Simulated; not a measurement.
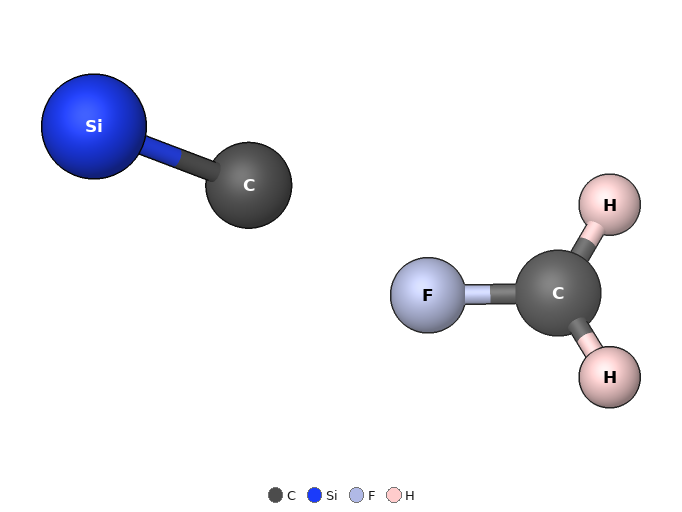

State: charge +1, singlet. Computed geometry: PBE0-D4/def2-TZVP optimisation. No frequency run is at hand to confirm it as a minimum. Level of theory: RKS PBE0-D4/def2-TZVPP.

Predict the main results.

The species is C2H2FSi(+).
- HOMO energy (Kohn–Sham orbital): −11.02 eV
- LUMO energy (Kohn–Sham orbital): −9.58 eV
- HOMO–LUMO gap: 1.44 eV

Cost: the PBE0-D4/def2-TZVPP run behind this (6 atoms in its input) took 13 s of wall time on 2 threads of Arm Neoverse V2. The host was shared, so the time is rough. The program was a development build.
